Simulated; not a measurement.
Zn₃₀Y₂Se₃₂: single-point calculation (part 1 of 2)

The run: single-point calculation of Zn₃₀Y₂Se₃₂ (defect cell, 64 atoms in the cell). Method and program: DFT, HSE06, PAW, plane waves (unnamed code).

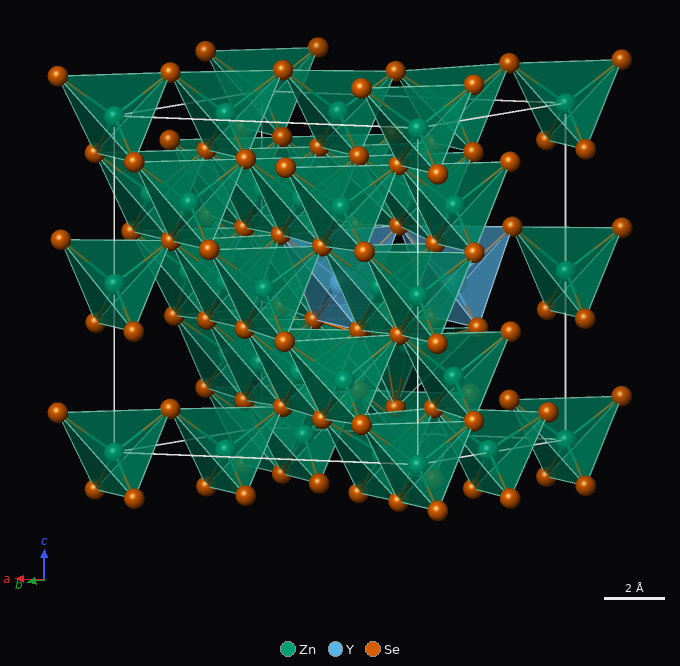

**Figure 1.** The structure (polyhedral view of the cell of the calculation, seen at an oblique angle; polyhedra are completed across the faces of the cell). An atom can appear more than once, as a periodic image.

### Key numbers

```json
{"quantity": "outcome", "value": "converged"}
{"quantity": "electrons treated", "value": "894"}
{"quantity": "free energy", "value": "−282382.5991 eV"}
{"quantity": "Fermi energy", "value": "8.773 eV"}
{"quantity": "largest force (length of the vector)", "value": "0.196 eV/Å"}
{"quantity": "hardware", "value": "1 × NVIDIA H100 80GB HBM3, 4 threads of AMD EPYC, 45 GiB of memory available, shared host"}
{"quantity": "wall time", "value": "82 s (CPU time 3.4 min)"}
{"quantity": "peak memory", "value": "5 GiB"}
```

### Notes

The k-point mesh is coarse for a cell of this size, so the results may not be converged.

### The input
```yaml
crystal:
  lattice:
    - [11.266746, 0.000000, 0.000000]
    - [0.000000, 11.266746, 0.000000]
    - [0.000000, 0.000000, 11.266746]
  atoms:
    - { symbol: Zn, position: [0.998970, 0.999233, 0.998216] }
    - { symbol: Zn, position: [0.998697, 0.998922, 0.500149] }
    - { symbol: Zn, position: [0.006006, 0.508936, 0.005497] }
    - { symbol: Zn, position: [0.991185, 0.508852, 0.503174] }
    - { symbol: Zn, position: [0.508631, 0.006260, 0.005516] }
    - { symbol: Zn, position: [0.508633, 0.991383, 0.503207] }
    - { symbol: Zn, position: [0.502584, 0.502848, 0.993852] }
    - { symbol: Zn, position: [0.249004, 0.249263, 0.996280] }
    - { symbol: Zn, position: [0.242160, 0.743309, 0.004311] }
    - { symbol: Zn, position: [0.243397, 0.759169, 0.502602] }
    - { symbol: Zn, position: [0.743054, 0.242476, 0.004333] }
    - { symbol: Zn, position: [0.758992, 0.243605, 0.502654] }
    - { symbol: Zn, position: [0.752328, 0.752590, 0.998077] }
    - { symbol: Zn, position: [0.751486, 0.751719, 0.498972] }
    - { symbol: Zn, position: [0.246720, 0.989500, 0.239198] }
    - { symbol: Zn, position: [0.252100, 0.996438, 0.755478] }
    - { symbol: Zn, position: [0.296778, 0.453313, 0.297680] }
    - { symbol: Zn, position: [0.242689, 0.507066, 0.761332] }
    - { symbol: Zn, position: [0.746671, 0.004733, 0.241042] }
    - { symbol: Zn, position: [0.751855, 0.999539, 0.750753] }
    - { symbol: Zn, position: [0.760414, 0.505028, 0.239522] }
    - { symbol: Zn, position: [0.754383, 0.500505, 0.754173] }
    - { symbol: Zn, position: [0.989284, 0.246977, 0.239219] }
    - { symbol: Zn, position: [0.996173, 0.252374, 0.755507] }
    - { symbol: Zn, position: [0.004457, 0.746961, 0.240993] }
    - { symbol: Zn, position: [0.999288, 0.752107, 0.750733] }
    - { symbol: Zn, position: [0.453513, 0.296661, 0.297244] }
    - { symbol: Zn, position: [0.506823, 0.242931, 0.761352] }
    - { symbol: Zn, position: [0.504747, 0.760606, 0.239540] }
    - { symbol: Zn, position: [0.500237, 0.754651, 0.754185] }
    - { symbol: Y, position: [0.492333, 0.492548, 0.484821] }
    - { symbol: Y, position: [0.249346, 0.249527, 0.476857] }
    - { symbol: Se, position: [0.124489, 0.124731, 0.122764] }
    - { symbol: Se, position: [0.117853, 0.118141, 0.636380] }
    - { symbol: Se, position: [0.133637, 0.617098, 0.134457] }
    - { symbol: Se, position: [0.124383, 0.626472, 0.624785] }
    - { symbol: Se, position: [0.616805, 0.133933, 0.134471] }
    - { symbol: Se, position: [0.626228, 0.124625, 0.624793] }
    - { symbol: Se, position: [0.626073, 0.626317, 0.121433] }
    - { symbol: Se, position: [0.631053, 0.631323, 0.632897] }
    - { symbol: Se, position: [0.376208, 0.376551, 0.108687] }
    - { symbol: Se, position: [0.368766, 0.368988, 0.650227] }
    - { symbol: Se, position: [0.375136, 0.874260, 0.113226] }
    - { symbol: Se, position: [0.375388, 0.875537, 0.626109] }
    - { symbol: Se, position: [0.874048, 0.375392, 0.113233] }
    - { symbol: Se, position: [0.875300, 0.375661, 0.626122] }
    - { symbol: Se, position: [0.875471, 0.875774, 0.124082] }
    - { symbol: Se, position: [0.874629, 0.874887, 0.624462] }
    - { symbol: Se, position: [0.390707, 0.097990, 0.358197] }
    - { symbol: Se, position: [0.375961, 0.120902, 0.877602] }
    - { symbol: Se, position: [0.363263, 0.650731, 0.360284] }
    - { symbol: Se, position: [0.374807, 0.629412, 0.875005] }
    - { symbol: Se, position: [0.876546, 0.120550, 0.372457] }
    - { symbol: Se, position: [0.872713, 0.125013, 0.876381] }
    - { symbol: Se, position: [0.873815, 0.630603, 0.371948] }
    - { symbol: Se, position: [0.877750, 0.626333, 0.876087] }
    - { symbol: Se, position: [0.097814, 0.390935, 0.358188] }
    - { symbol: Se, position: [0.120649, 0.376229, 0.877606] }
    - { symbol: Se, position: [0.120313, 0.876775, 0.372454] }
    - { symbol: Se, position: [0.124738, 0.872993, 0.876356] }
    - { symbol: Se, position: [0.650587, 0.363543, 0.360351] }
    - { symbol: Se, position: [0.629153, 0.375076, 0.875012] }
    - { symbol: Se, position: [0.630349, 0.874027, 0.371946] }
    - { symbol: Se, position: [0.626062, 0.878023, 0.876112] }
  symmetry: { detect: false }
kpoints:
  mp_grid: { grid: [1, 1, 1], shift: [0.25, 0.25, 0.25] }
hamiltonian:
  xc: hse06
scf:
  occupations: { method: fermi_dirac, width: 0.01 }
output:
  forces: true
  eigenvalues: true
  populations: true
  eigenstates: { kpoints: [[0.25, 0.25, 0.25]], e_range: [-6.0, 6.0], localisation: true }
```

Launch command:
```bash
dft run in.yaml --threads 4 --pin off --max-ram 42750MiB --runs-dir r --events-out ev --progress --plain --backend cuda --devices 0, --max-vram 37GiB
```

### Output
```
Pseudopotentials: kind: paw
Functional definition: HSE06
  parameter a = 0.25
  parameter omega = 0.11/bohr
  exchange = pbe_x - a*pbe_x_sr(omega) + a*exact_x_sr(omega)
  correlation = pbe_c
Crystal: 64 atoms, lattice volume = 1430.196 Å³
Basis set: ecut = 420 eV, 28017 PW (Γ), exchange–correlation on 160×160×160 points (8 copies of the dense FFT grid, shifted against one another)
Bands: 537, of which v1, the nominal top of the filled ones, is band 447 counted from 1 (446 counted from 0)
Symmetry: 1 space group operations
k-points: 1
Non-local potential: Zn, projectors of the file, l = 0: 2, l = 1: 2, l = 2: 3, l = 3: 1
Non-local potential: Y, projectors of the file, l = 0: 3, l = 1: 2, l = 2: 2, l = 3: 1
Non-local potential: Se, projectors of the file, l = 0: 2, l = 1: 2, l = 2: 3, l = 3: 1
PAW form: soft (Blöchl's): semilocal exchange-correlation on the pseudo side does not see the compensation charge
PAW frozen core: Zn, regenerated for the run's functional, and the local potential with it (the file was generated under x = pbe(κ = 0.804, μ = 0.2195149727645171), c = pbe(β = 0.06672455060314922))
PAW frozen core: Y, regenerated for the run's functional, and the local potential with it (the file was generated under x = pbe(κ = 0.804, μ = 0.2195149727645171), c = pbe(β = 0.06672455060314922))
PAW frozen core: Se, regenerated for the run's functional, and the local potential with it (the file was generated under x = pbe(κ = 0.804, μ = 0.2195149727645171), c = pbe(β = 0.06672455060314922))
PAW one-centre angular grid: Zn, 590 points (default); XC on 64 Gauss nodes
PAW one-centre angular grid: Y, 590 points (default); XC on 64 Gauss nodes
PAW one-centre angular grid: Se, 590 points (default); XC on 64 Gauss nodes
Initial density: superposition of atomic densities (neutral atoms: chi_scale 0, normalization atom), corrected by the library's trained network
Initial wavefunctions: pseudopotential atomic-orbital guess
Functional: x = pbe(κ = 0.804, μ = 0.2195149727645171), c = pbe(β = 0.06672455060314922), warm-up for x = pbe(κ = 0.804, μ = 0.2195149727645171) + 0.25 (exact − pbe) at short range (hse, ω = 0.20786987370883472 Å⁻¹), c = pbe(β = 0.06672455060314922); HSE06 as pw.x's `hse` composes it (authors' and Libxc's form: `xc: wpbeh`)
SCF iter   1: F=—  HF=-282324.511851 eV  |F-HF|=—  |Δ(HF+E_count)|=         —  Δρ=2.34e-3  dr2=1.94e-1  ethr=1.77e-3  ⟨swp⟩=20.0  Hψ=2505  notcnv=0
preconditioner: auto → none  [insulator: Δε(μ)=1.631 eV  Ē_g=11.175 eV  σ=0.010 eV  W_gap=1.00  n_scr=388 (ndim 8)  ℏωp=23.4 eV  f_vac=0.101  D(μ)=0.00/eV (n_scr^D=0)]
SCF iter   2: F=—  HF=-282324.512520 eV  |F-HF|=—  |Δ(HF+E_count)|=   6.69e-4  Δρ=2.01e-3  dr2=2.38e-1  ethr=2.17e-5  ⟨swp⟩=9.0  Hψ=1704  notcnv=0  defer=7
SCF iter   3: F=—  HF=-282324.467513 eV  |F-HF|=—  |Δ(HF+E_count)|=   4.50e-2  Δρ=7.28e-4  dr2=2.53e-2  ethr=2.17e-5  ⟨swp⟩=8.0  Hψ=1427  notcnv=0
iter 4 solved again at ethr=2.22e-7 eV; its pass at ethr=2.83e-6 eV (dr2=1.98e-3 eV) is discarded
SCF iter   4: F=—  HF=-282324.464988 eV  |F-HF|=—  |Δ(HF+E_count)|=   2.52e-3  Δρ=3.91e-4  dr2=2.02e-3  ethr=2.22e-7  ⟨swp⟩=7.0  Hψ=2761  notcnv=0  defer=2
SCF iter   5: F=—  HF=-282324.464888 eV  |F-HF|=—  |Δ(HF+E_count)|=   9.99e-5  Δρ=1.40e-4  dr2=2.87e-4  ethr=2.22e-7  ⟨swp⟩=7.0  Hψ=1323  notcnv=0  defer=2
SCF iter   6: F=-282324.464877 eV  HF=-282324.465001 eV  |F-HF|=1.24e-4  |Δ(HF+E_count)|=   1.12e-4  Δρ=5.81e-5  dr2=1.61e-4  ethr=3.21e-8  ⟨swp⟩=6.0  Hψ=1180  notcnv=0  defer=2
SCF 1 stopped early in 6 iterations: F = -282324.464877 eV  dr2 = 1.61e-4
  greatest PAW one-centre occupation: 1.000 electrons in one spin orbital (limit 2), on the Se atom at site 40 (counted from 0), in its partial waves of l = 2
Initial density: handed on by an earlier stage of this run
Initial wavefunctions: those handed on with the density
Functional: x = pbe(κ = 0.804, μ = 0.2195149727645171) + 0.25 (exact − pbe) at short range (hse, ω = 0.20786987370883472 Å⁻¹), c = pbe(β = 0.06672455060314922); HSE06 as pw.x's `hse` composes it (authors' and Libxc's form: `xc: wpbeh`)
Exchange kernel: α = 0.2500, screened, ω = 0.2079 Å⁻¹, Wigner–Seitz truncation, v(0) = 957.4319 eV·Å³, q-mesh 1×1×1, nearest image of the exchange supercell L = 11.27 Å, pair-density grid 50×50×50, without the augmentation charges, whose exchange is taken in its separable form (sized by the pseudopotential files, 80×80×80 at the most)
Frozen-core exchange: fock
SCF iter   1: F=—  HF=-282383.408411 eV  |F-HF|=—  |Δ(HF+E_count)|=         —  Δρ=2.00e-2  dr2=3.12e0  ethr=1.80e-7  ⟨swp⟩=13.0  Hψ=3068  notcnv=0
preconditioner: auto → none  [insulator: Δε(μ)=2.391 eV  Ē_g=13.621 eV  σ=0.010 eV  W_gap=1.00  n_scr=388 (ndim 8)  ℏωp=23.4 eV  f_vac=0.100  D(μ)=0.00/eV (n_scr^D=0)]
SCF iter   2: F=—  HF=-282382.469617 eV  |F-HF|=—  |Δ(HF+E_count)|=   9.39e-1  Δρ=3.32e-3  dr2=3.76e-1  ethr=1.80e-7  ⟨swp⟩=6.0  Hψ=2529  notcnv=0
SCF iter   3: F=—  HF=-282382.590444 eV  |F-HF|=—  |Δ(HF+E_count)|=   1.21e-1  Δρ=4.32e-3  dr2=1.61e-1  ethr=1.80e-7  ⟨swp⟩=6.0  Hψ=2465  notcnv=0
SCF iter   4: F=—  HF=-282382.573868 eV  |F-HF|=—  |Δ(HF+E_count)|=   1.66e-2  Δρ=1.88e-3  dr2=4.50e-2  ethr=1.80e-7  ⟨swp⟩=5.0  Hψ=2126  notcnv=0
SCF iter   5: F=—  HF=-282382.579353 eV  |F-HF|=—  |Δ(HF+E_count)|=   5.49e-3  Δρ=7.59e-4  dr2=5.70e-2  ethr=1.80e-7  ⟨swp⟩=5.0  Hψ=2046  notcnv=0
SCF iter   6: F=—  HF=-282382.570618 eV  |F-HF|=—  |Δ(HF+E_count)|=   8.73e-3  Δρ=4.36e-5  dr2=3.25e-3  ethr=1.80e-7  ⟨swp⟩=5.0  Hψ=1755  notcnv=0
SCF iter   7: F=—  HF=-282382.610352 eV  |F-HF|=—  |Δ(HF+E_count)|=   3.97e-2  Δρ=8.29e-4  dr2=7.86e-3  ethr=1.10e-8  ⟨swp⟩=5.0  Hψ=2222  notcnv=0
SCF iter   8: F=-282382.606828 eV  HF=-282382.606902 eV  |F-HF|=7.43e-5  |Δ(HF+E_count)|=   3.45e-3  Δρ=4.74e-5  dr2=1.01e-4  ethr=1.10e-8  ⟨swp⟩=5.0  Hψ=1834  notcnv=0
SCF 2 stopped early in 8 iterations: F = -282382.606828 eV  dr2 = 1.01e-4
  Residual-converged pass: ⟨swp⟩=4.0  Hψ=1498  notcnv=0  max |occ|·‖R‖ = 5.6e-6 eV (tolerance 6.7e-6 eV)  dr2=1.01e-4  dr2_onsite=1.74e-5  max |Δocc| = 0.0e0
hybrid outer 1: dexx = +3.944e-1 eV, tail = 1.98e-3 eV
SCF iter   1: F=—  HF=-282382.598979 eV  |F-HF|=—  |Δ(HF+E_count)|=         —  Δρ=5.42e-5  dr2=7.80e-5  ethr=1.11e-6  ⟨swp⟩=10.0  Hψ=1282  notcnv=0
preconditioner: auto → none  [insulator: Δε(μ)=2.335 eV  Ē_g=13.346 eV  σ=0.010 eV  W_gap=1.00  n_scr=388 (ndim 8)  ℏωp=23.4 eV  f_vac=0.103  D(μ)=0.00/eV (n_scr^D=0)]
SCF iter   2: F=—  HF=-282382.599032 eV  |F-HF|=—  |Δ(HF+E_count)|=   5.34e-5  Δρ=3.58e-5  dr2=1.37e-5  ethr=6.33e-9  ⟨swp⟩=4.0  Hψ=1883  notcnv=0
SCF iter   3: F=—  HF=-282382.599061 eV  |F-HF|=—  |Δ(HF+E_count)|=   2.90e-5  Δρ=2.09e-5  dr2=8.88e-6  ethr=9.96e-10  ⟨swp⟩=6.0  Hψ=1583  notcnv=0  defer=4
SCF iter   4: F=—  HF=-282382.599060 eV  |F-HF|=—  |Δ(HF+E_count)|=   1.55e-6  Δρ=5.29e-6  dr2=2.39e-6  ethr=9.25e-10  ⟨swp⟩=6.0  Hψ=1122  notcnv=0
SCF iter   5: F=—  HF=-282382.599059 eV  |F-HF|=—  |Δ(HF+E_count)|=   5.57e-7  Δρ=2.00e-6  dr2=1.58e-7  ethr=1.98e-10  ⟨swp⟩=3.0  Hψ=1109  notcnv=0
SCF iter   6: F=—  HF=-282382.599060 eV  |F-HF|=—  |Δ(HF+E_count)|=   5.41e-7  Δρ=1.80e-6  dr2=9.73e-8  ethr=1.05e-11  ⟨swp⟩=7.0  Hψ=1814  notcnv=0  defer=26
SCF iter   7: F=-282382.599060 eV  HF=-282382.599060 eV  |F-HF|=3.14e-9  |Δ(HF+E_count)|=   5.15e-8  Δρ=4.99e-7  dr2=6.94e-9  ethr=1.03e-11  ⟨swp⟩=7.0  Hψ=1470  notcnv=0  defer=6
SCF 3 converged in 7 iterations: F = -282382.599060 eV  dr2 = 6.94e-9
  Residual-converged pass: ⟨swp⟩=3.0  Hψ=981  notcnv=0  max |occ|·‖R‖ = 2.5e-6 eV (tolerance 2.5e-6 eV)  dr2=6.91e-9  dr2_onsite=3.14e-9  max |Δocc| = 0.0e0
hybrid outer 2: dexx = +3.397e-5 eV, tail = 7.95e-7 eV, Δε = 5.71e-3 eV (about 1.75e-4 eV left of the loop's levels), ΔF = 1.88e-2 eV/Å (tail 2.67e-3)
SCF iter   1: F=—  HF=-282382.599058 eV  |F-HF|=—  |Δ(HF+E_count)|=         —  Δρ=1.41e-6  dr2=3.08e-8  ethr=4.45e-10  ⟨swp⟩=20.0  Hψ=1519  notcnv=2
preconditioner: auto → none  [insulator: Δε(μ)=2.334 eV  Ē_g=13.345 eV  σ=0.010 eV  W_gap=1.00  n_scr=388 (ndim 8)  ℏωp=23.4 eV  f_vac=0.103  D(μ)=0.00/eV (n_scr^D=0)]
SCF iter   2: F=-282382.599058 eV  HF=-282382.599058 eV  |F-HF|=2.39e-9  |Δ(HF+E_count)|=   2.79e-9  Δρ=4.24e-7  dr2=4.47e-9  ethr=1.26e-11 (applied; sched 3.22e-12)  ⟨swp⟩=4.0  Hψ=1289  notcnv=0
SCF 4 converged in 2 iterations: F = -282382.599058 eV  dr2 = 4.47e-9
  Residual-converged pass: ⟨swp⟩=3.0  Hψ=1008  notcnv=0  max |occ|·‖R‖ = 2.6e-6 eV (tolerance 2.9e-6 eV)  dr2=4.48e-9  dr2_onsite=1.02e-9  max |Δocc| = 0.0e0
```
